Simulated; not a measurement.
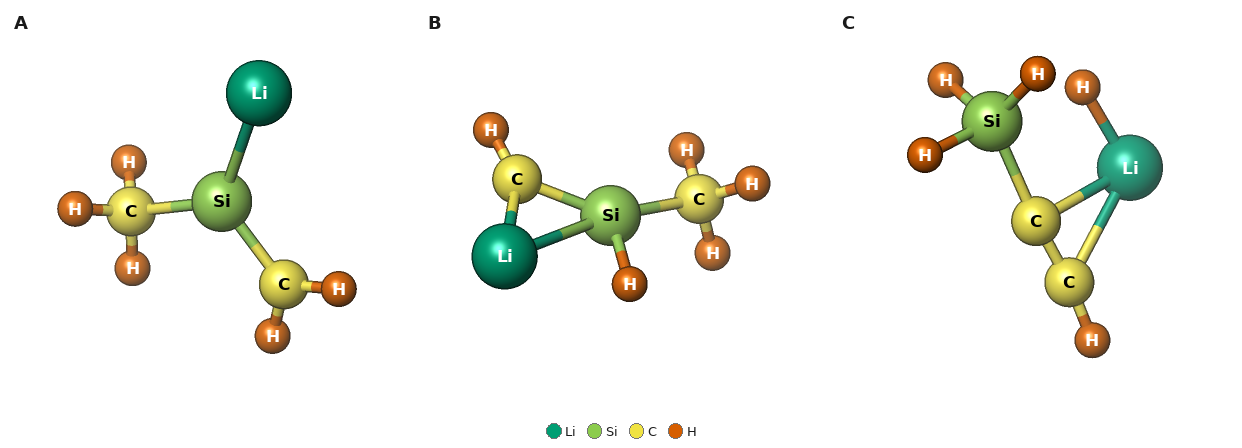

3 stationary structures of one formula. Geometries: PBE0-D4/def2-TZVP. Electronic energies: RHF-CCSD(T) (frozen core)/def2-TZVPP, without zero-point energy. No frequency run is at hand to confirm each as a minimum. Each is one conformer, not always the lowest.

**Which is lowest in energy, and by how much?**

A is lowest; B lies 0.421 eV above it, C lies 1.425 eV above it.

Cost: 3 timed runs behind this (CCSD(T)/def2-TZVPP; inputs of 9 atoms) needed 42 to 48 s of wall time each, on 2 threads of Arm Neoverse V1 or Arm Neoverse V2. The hosts were shared, and the program was a development build.
